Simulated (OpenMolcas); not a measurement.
# MoO3 (SMILES [O]=[Mo](=[O])=[O]) at B98/def2-TZVP (Cholesky decomposition, core potential)

What is the vertical ionisation energy of MoO3 at B98/def2-TZVP (Cholesky decomposition, core potential)? 

The results are computed with OpenMolcas 26.06.

### 1 The structure to begin with

The species is MoO3 (4 atoms), meant as a singlet with charge 0. SMILES: `[O]=[Mo](=[O])=[O]`. The coordinates come from a PBE0-D4/def2-TZVP relaxation.

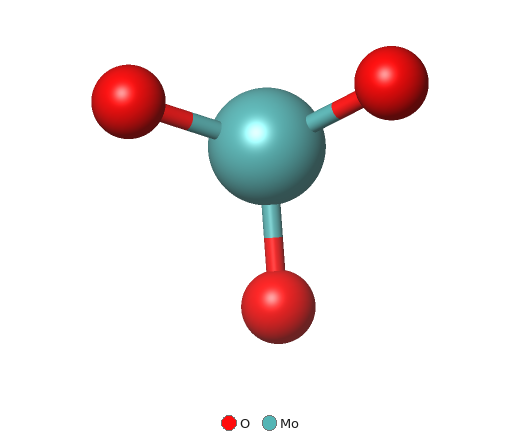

Viewed from a chosen angle; oxygen red, molybdenum teal.

### 2 A single-point energy at B98/def2-TZVP (Cholesky decomposition, core potential)

Input file geom.xyz:

```xyz
4

O     -0.968000    -0.149800     1.262500
Mo    -0.138100    -0.336500    -0.200300
O      1.507000    -0.607600     0.088800
O     -0.345200     1.033600    -1.171400
```

Input file job.input:

```
&GATEWAY
  BasLib=$CurrDir
  Coord=geom.xyz
  Basis=def2-TZVP
  Group=NoSym

&SEWARD
  Low

&SCF
  KSDFT=HYB_GGA_XC_SB98_2C
  PrOrbitals=1 1
```

The basis set def2-TZVP is read from a file made from the Basis Set Exchange's data (not shown).

Run with:

```
$ export MOLCAS_MEM=1860
$ pymolcas job.input > job.log
```

Output:

```text
--- Start Module: gateway ---
[...]
--- Stop Module: gateway /rc=_RC_ALL_IS_WELL_ ---
--- Start Module: seward ---
[...]
      Basis functions          133
--- Stop Module: seward /rc=_RC_ALL_IS_WELL_ ---
[...]
--- Start Module: scf ---
[...]
       Convergence after  16 Iterations
[...]
::    Total KS-DFT energy                            -293.9586847669
[...]
      Total spin, S                                     0.0000000000
[...]
      Total electronic charge=   38.000000
      Total            charge=   -0.000000
[...]
      Dipole Moment (debye):
      Origin of the operator (angstrom)=   -0.0714   -0.1955   -0.1147
                   X= -1.8787E+00               Y= -3.9719E+00               Z= -2.4123E+00           Total=  5.0125E+00
      Quadrupole Moment (debye*angstrom):
[...]
--- Stop Module: scf /rc=_RC_ALL_IS_WELL_ ---
[...]
```

It took 24 s on 1 thread of Arm Neoverse N1, shared host; peak memory 0.094 GiB.

### 3 The doublet cation, same level

geom.xyz is that of step 2.

Input file job.inp:

```
&GATEWAY
 BasLib = $CurrDir
 Coord = geom.xyz
 Basis = def2-TZVP
 Group = NoSym

&SEWARD
 Low

&SCF
 UHF
 Charge = 1
 Spin = 2
 KSDFT = HYB_GGA_XC_SB98_2C
 PrOrbitals = 1 1
```

The basis set def2-TZVP is read from a file made from the Basis Set Exchange's data (not shown).

Run with:

```
$ export MOLCAS_MEM=1860
$ pymolcas job.inp > job.log
```

Output:

```text
--- Start Module: gateway ---
[...]
--- Stop Module: gateway /rc=_RC_ALL_IS_WELL_ ---
--- Start Module: seward ---
[...]
      Basis functions          133
--- Stop Module: seward /rc=_RC_ALL_IS_WELL_ ---
[...]
--- Start Module: scf ---
[...]
       Convergence after  36 Iterations
[...]
::    Total KS-DFT energy                            -293.5405638794
[...]
      Total spin, S                                     0.5254822255
[...]
      Total electronic charge=   37.000000
      Total            charge=    1.000000
[...]
      Dipole Moment (debye):
      Origin of the operator (angstrom)=   -0.0714   -0.1955   -0.1147
                   X= -1.4586E+00               Y= -3.0793E+00               Z= -1.8739E+00           Total=  3.8886E+00
      Center of Charge (angstrom)
[...]
--- Stop Module: scf /rc=_RC_ALL_IS_WELL_ ---
[...]
```

Run time: 70 s. Hardware: 1 thread of Arm Neoverse N1, shared host; peak memory 0.094 GiB.

### 4 Results

At B98/def2-TZVP (Cholesky decomposition, core potential):

```
                                          quantity          value
                        singlet MoO3: total energy  -293.95868 Eh
                       singlet MoO3: dipole moment         5.01 D
                         singlet MoO3: HOMO energy       -8.87 eV
                         singlet MoO3: LUMO energy       -4.83 eV
                       singlet MoO3: HOMO–LUMO gap        4.05 eV
                      doublet cation: total energy  -293.54056 Eh
doublet cation: HOMO energy (highest over α and β)      -15.95 eV
 doublet cation: LUMO energy (lowest over α and β)      -13.89 eV
                              doublet cation: ⟨S²⟩          0.802
vertical ionisation energy (to the doublet cation)      11.378 eV
```

Removing an electron at fixed nuclei costs 11.38 eV (262 kcal/mol). −ε(HOMO) before ionisation, 8.87 eV, is 2.50 eV below this ionisation energy.
